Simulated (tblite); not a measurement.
Run report: C2H4Cl2O2Si, saddle-point search

- system: C2H4Cl2O2Si, SMILES O=CO[Si@@H](Cl)CCl
- method: GFN2-xTB saddle search (eigenvector following) and harmonic vibrations, gas phase (tblite 0.8.0)

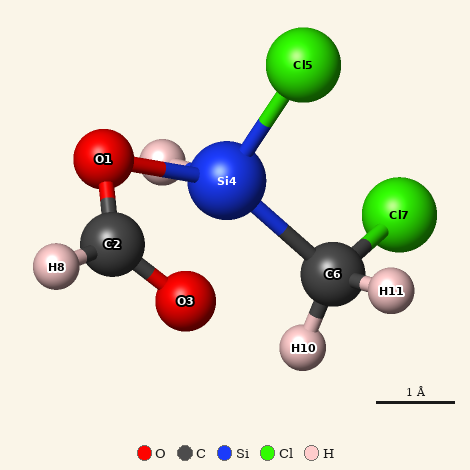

**Figure 1.** The input geometry (ball-and-stick view, seen at a tilt; atoms are numbered from 1 in the order of the input). Bond lengths as drawn: Cl–Si 1.99 Å, C–Cl 1.78 Å, C–H 1.09 Å, C–O 1.23 to 1.25 Å, C–Si 1.92 Å, H–Si 1.46 Å and O–Si 1.95 Å.

## Input file
```
{"job": {"xc": "GFN2-xTB", "basis": "xTB", "kind": "saddle"}, "charge": 0, "multiplicity": 1}
O      1.947367    -0.220128     0.678059
C      1.978440     0.765042    -0.088995
O      0.924284     1.110289    -0.631394
Si     0.036528    -0.508940     0.437613
Cl    -0.371146    -0.043478     2.331654
C     -1.561509    -0.065243    -0.529814
Cl    -2.818255    -1.250273    -0.095476
H      2.920095     1.290837    -0.260090
H      0.342911    -1.876906     0.046231
H     -1.441019    -0.118368    -1.608810
H     -1.957696     0.917167    -0.278978
```

The first line tells a small driver script what to run in tblite; the rest is the geometry in Å.

Hardware: 1 CPU thread, shared host.

Launched with:
```bash
OMP_NUM_THREADS=1 python <driver script> task.json out
```

## The program's output
```
step      E/eV     max force
  0    -689.55449   0.0502
  1    -689.56062   0.3154
  2    -689.55659   0.0652
  3    -689.55976   0.0479
  4    -689.56472   0.2012
  5    -689.56131   0.0879
  6    -689.56044   0.0365
  7    -689.56148   0.0367
  8    -689.56259   0.0374
  9    -689.56372   0.0383
 10    -689.56488   0.0381
 11    -689.56605   0.0379
 12    -689.56771   0.0405
 13    -689.56932   0.0418
 14    -689.57094   0.0418
 15    -689.57317   0.0477
 16    -689.57550   0.0420
 17    -689.57809   0.0791
 18    -689.57655   0.0301
 19    -689.57794   0.0346
 20    -689.57922   0.0333
 21    -689.58068   0.0297
 22    -689.58202   0.0798
 23    -689.58134   0.0163
 24    -689.58206   0.0262
 25    -689.58251   0.0314
 26    -689.58268   0.0139
 27    -689.58268   0.0014
lowest wavenumbers (cm-1): -272.2 46.5 81.4 104.2 143.6 182.8
```

## Trajectory as extended XYZ (Å, eV, eV/Å), 12 frames, from step=0 to step=27
```
11
Properties=species:S:1:pos:R:3:forces:R:3 step=0 energy=-689.55449
O     1.9474   -0.2201    0.6781    0.0490  -0.0090  -0.0060
C     1.9784    0.7650   -0.0890    0.0140  -0.0070   0.0100
O     0.9243    1.1103   -0.6314    0.0010  -0.0150   0.0360
Si    0.0365   -0.5089    0.4376   -0.0080  -0.0080   0.0100
Cl   -0.3711   -0.0435    2.3317    0.0030   0.0230   0.0040
C    -1.5615   -0.0652   -0.5298   -0.0060   0.0020  -0.0070
Cl   -2.8183   -1.2503   -0.0955   -0.0010  -0.0040  -0.0050
H     2.9201    1.2908   -0.2601   -0.0130   0.0160  -0.0110
H     0.3429   -1.8769    0.0462   -0.0060  -0.0020  -0.0090
H    -1.4410   -0.1184   -1.6088   -0.0160   0.0040  -0.0090
H    -1.9577    0.9172   -0.2790   -0.0150   0.0010  -0.0140
11
Properties=species:S:1:pos:R:3:forces:R:3 step=2 energy=-689.55659
O     1.9516   -0.2396    0.6505    0.0360  -0.0520   0.0160
C     1.9768    0.7693   -0.0854    0.0350   0.0050   0.0050
O     0.9182    1.1359   -0.6013   -0.0520   0.0350  -0.0030
Si    0.0369   -0.5150    0.4379   -0.0030   0.0030  -0.0020
Cl   -0.3584   -0.0290    2.3282    0.0050   0.0190   0.0030
C    -1.5587   -0.0691   -0.5350   -0.0020  -0.0010  -0.0040
Cl   -2.8190   -1.2478   -0.0923    0.0010  -0.0040  -0.0060
H     2.9178    1.2974   -0.2536   -0.0030   0.0060  -0.0030
H     0.3285   -1.8891    0.0560   -0.0070  -0.0100   0.0040
H    -1.4415   -0.1292   -1.6141   -0.0040   0.0010  -0.0040
H    -1.9522    0.9162   -0.2908   -0.0050  -0.0020  -0.0060
11
Properties=species:S:1:pos:R:3:forces:R:3 step=4 energy=-689.56472
O     1.9696   -0.2920    0.5857   -0.0470   0.1020  -0.1160
C     1.9772    0.7630   -0.0862   -0.0980  -0.0230  -0.0010
O     0.8991    1.1814   -0.5257    0.1450  -0.0760   0.1170
Si    0.0319   -0.5101    0.4437    0.0010  -0.0240   0.0150
Cl   -0.3204    0.0494    2.3217    0.0160   0.0050  -0.0180
C    -1.5580   -0.0722   -0.5422   -0.0110   0.0010  -0.0150
Cl   -2.7909   -1.3024   -0.1639    0.0150   0.0190  -0.0080
H     2.9180    1.2860   -0.2704   -0.0120   0.0050   0.0030
H     0.2811   -1.9102    0.1223   -0.0130   0.0200   0.0230
H    -1.4257   -0.0845   -1.6218   -0.0050  -0.0080   0.0160
H    -1.9820    0.8917   -0.2632    0.0090  -0.0230  -0.0170
11
Properties=species:S:1:pos:R:3:forces:R:3 step=7 energy=-689.56148
O     1.9617   -0.2700    0.6121    0.0050  -0.0100  -0.0280
C     1.9770    0.7676   -0.0840   -0.0060  -0.0010   0.0030
O     0.9077    1.1655   -0.5551    0.0000   0.0110   0.0350
Si    0.0348   -0.5137    0.4397   -0.0010  -0.0010  -0.0010
Cl   -0.3387    0.0109    2.3233    0.0130   0.0140  -0.0040
C    -1.5580   -0.0718   -0.5403    0.0010  -0.0020  -0.0050
Cl   -2.8063   -1.2715   -0.1210    0.0010  -0.0020  -0.0050
H     2.9180    1.2934   -0.2591   -0.0040   0.0040   0.0010
H     0.3036   -1.9010    0.0873   -0.0120  -0.0060   0.0150
H    -1.4357   -0.1143   -1.6196    0.0010  -0.0040  -0.0050
H    -1.9642    0.9050   -0.2833    0.0010  -0.0020  -0.0060
11
Properties=species:S:1:pos:R:3:forces:R:3 step=9 energy=-689.56372
O     1.9670   -0.2821    0.5951    0.0050  -0.0080  -0.0310
C     1.9765    0.7679   -0.0816   -0.0070  -0.0020   0.0040
O     0.9021    1.1761   -0.5331    0.0000   0.0100   0.0370
Si    0.0342   -0.5134    0.4383   -0.0010  -0.0010  -0.0010
Cl   -0.3291    0.0214    2.3204    0.0140   0.0130  -0.0040
C    -1.5575   -0.0736   -0.5439    0.0010  -0.0020  -0.0050
Cl   -2.8052   -1.2736   -0.1243    0.0010  -0.0020  -0.0050
H     2.9159    1.2960   -0.2581   -0.0040   0.0040   0.0010
H     0.2950   -1.9056    0.0978   -0.0120  -0.0060   0.0160
H    -1.4351   -0.1166   -1.6232    0.0020  -0.0040  -0.0050
H    -1.9639    0.9033   -0.2874    0.0010  -0.0020  -0.0070
11
Properties=species:S:1:pos:R:3:forces:R:3 step=12 energy=-689.56771
O     1.9763   -0.3020    0.5654    0.0030  -0.0040  -0.0350
C     1.9757    0.7683   -0.0774   -0.0090  -0.0030   0.0040
O     0.8927    1.1924   -0.4948    0.0040   0.0050   0.0400
Si    0.0331   -0.5126    0.4357   -0.0010  -0.0010   0.0000
Cl   -0.3125    0.0378    2.3159    0.0150   0.0120  -0.0030
C    -1.5567   -0.0763   -0.5502    0.0010  -0.0020  -0.0060
Cl   -2.8038   -1.2762   -0.1295    0.0010  -0.0010  -0.0060
H     2.9118    1.3014   -0.2563   -0.0050   0.0050   0.0010
H     0.2806   -1.9124    0.1161   -0.0130  -0.0050   0.0180
H    -1.4339   -0.1213   -1.6294    0.0030  -0.0040  -0.0050
H    -1.9633    0.9009   -0.2955    0.0010  -0.0020  -0.0070
11
Properties=species:S:1:pos:R:3:forces:R:3 step=14 energy=-689.57094
O     1.9841   -0.3173    0.5402    0.0020   0.0030  -0.0380
C     1.9748    0.7690   -0.0736   -0.0120  -0.0050   0.0040
O     0.8849    1.2043   -0.4627    0.0080   0.0000   0.0410
Si    0.0322   -0.5119    0.4333   -0.0010  -0.0010   0.0010
Cl   -0.2987    0.0477    2.3128    0.0140   0.0110  -0.0010
C    -1.5558   -0.0785   -0.5560    0.0010  -0.0020  -0.0060
Cl   -2.8043   -1.2752   -0.1303    0.0010  -0.0010  -0.0070
H     2.9075    1.3075   -0.2536   -0.0060   0.0040   0.0000
H     0.2694   -1.9175    0.1301   -0.0120  -0.0040   0.0180
H    -1.4333   -0.1285   -1.6350    0.0030  -0.0030  -0.0050
H    -1.9609    0.9004   -0.3053    0.0010  -0.0020  -0.0070
11
Properties=species:S:1:pos:R:3:forces:R:3 step=17 energy=-689.57809
O     2.0037   -0.3546    0.4748   -0.0150   0.0480  -0.0530
C     1.9728    0.7654   -0.0705   -0.0370  -0.0150   0.0050
O     0.8655    1.2256   -0.3843    0.0540  -0.0350   0.0460
Si    0.0270   -0.5052    0.4351   -0.0020  -0.0050   0.0060
Cl   -0.2614    0.0799    2.3129    0.0090   0.0020   0.0020
C    -1.5540   -0.0812   -0.5678    0.0030  -0.0010  -0.0050
Cl   -2.7971   -1.2899   -0.1627   -0.0010   0.0010  -0.0050
H     2.8960    1.3163   -0.2607   -0.0090   0.0030   0.0000
H     0.2362   -1.9261    0.1834   -0.0080   0.0050   0.0150
H    -1.4208   -0.1232   -1.6460    0.0040  -0.0040  -0.0040
H    -1.9681    0.8930   -0.3143    0.0020   0.0000  -0.0070
11
Properties=species:S:1:pos:R:3:forces:R:3 step=19 energy=-689.57794
O     2.0029   -0.3537    0.4765   -0.0010   0.0110  -0.0310
C     1.9735    0.7649   -0.0708   -0.0130  -0.0060   0.0020
O     0.8674    1.2243   -0.3872    0.0130  -0.0080   0.0310
Si    0.0270   -0.5046    0.4349   -0.0020  -0.0010   0.0030
Cl   -0.2627    0.0808    2.3125    0.0100   0.0030   0.0020
C    -1.5545   -0.0810   -0.5673    0.0020  -0.0010  -0.0040
Cl   -2.7956   -1.2920   -0.1630   -0.0020   0.0010  -0.0050
H     2.8973    1.3152   -0.2599   -0.0060   0.0040  -0.0020
H     0.2366   -1.9249    0.1822   -0.0080   0.0000   0.0150
H    -1.4219   -0.1213   -1.6456    0.0050  -0.0040  -0.0040
H    -1.9701    0.8923   -0.3123    0.0020   0.0010  -0.0070
11
Properties=species:S:1:pos:R:3:forces:R:3 step=22 energy=-689.58202
O     2.0219   -0.3821    0.4087   -0.0190   0.0600  -0.0370
C     1.9673    0.7646   -0.0694   -0.0370  -0.0160   0.0040
O     0.8444    1.2389   -0.3077    0.0620  -0.0430   0.0260
Si    0.0210   -0.4996    0.4412   -0.0040  -0.0030   0.0060
Cl   -0.2283    0.0841    2.3244    0.0010  -0.0020   0.0040
C    -1.5490   -0.0836   -0.5803    0.0010   0.0010  -0.0040
Cl   -2.8019   -1.2833   -0.1803    0.0000   0.0010  -0.0030
H     2.8774    1.3333   -0.2698   -0.0080   0.0000   0.0000
H     0.2112   -1.9303    0.2318   -0.0020   0.0050   0.0050
H    -1.4024   -0.1371   -1.6566    0.0020  -0.0020   0.0010
H    -1.9615    0.8952   -0.3420    0.0020  -0.0020  -0.0030
11
Properties=species:S:1:pos:R:3:forces:R:3 step=24 energy=-689.58206
O     2.0213   -0.3814    0.4091   -0.0040   0.0170  -0.0160
C     1.9675    0.7646   -0.0695   -0.0120  -0.0050   0.0010
O     0.8454    1.2383   -0.3089    0.0180  -0.0130   0.0140
Si    0.0210   -0.4994    0.4412   -0.0020   0.0000   0.0030
Cl   -0.2295    0.0836    2.3245    0.0030  -0.0010   0.0030
C    -1.5491   -0.0834   -0.5801    0.0010   0.0000  -0.0020
Cl   -2.8016   -1.2833   -0.1793   -0.0010   0.0010  -0.0030
H     2.8779    1.3330   -0.2692   -0.0040   0.0010  -0.0020
H     0.2118   -1.9297    0.2306   -0.0020   0.0010   0.0060
H    -1.4029   -0.1374   -1.6564    0.0030  -0.0020   0.0000
H    -1.9617    0.8952   -0.3420    0.0020   0.0000  -0.0030
11
Properties=species:S:1:pos:R:3:forces:R:3 step=27 energy=-689.58268
O     2.0294   -0.3926    0.3736    0.0000   0.0010   0.0000
C     1.9623    0.7642   -0.0719    0.0000   0.0000   0.0000
O     0.8327    1.2426   -0.2684    0.0010  -0.0010   0.0000
Si    0.0168   -0.4967    0.4496    0.0000   0.0000   0.0000
Cl   -0.2147    0.0785    2.3376    0.0000   0.0000   0.0000
C    -1.5443   -0.0840   -0.5858    0.0000   0.0000   0.0000
Cl   -2.8064   -1.2762   -0.1930    0.0000   0.0000   0.0000
H     2.8643    1.3420   -0.2819    0.0000   0.0000   0.0000
H     0.2010   -1.9307    0.2588    0.0000   0.0000   0.0000
H    -1.3861   -0.1451   -1.6602    0.0000   0.0000   0.0000
H    -1.9549    0.8981   -0.3584    0.0000   0.0000   0.0000
```

## Results in brief

| quantity | value |
| --- | --- |
| outcome | converged |
| total energy | −689.5827 eV |
| point group | C1 |
| wall time | 6.2 s |
| peak memory | 0.19 GiB |

Hardware used: one thread of Arm Neoverse V1. The machine was shared with other jobs.
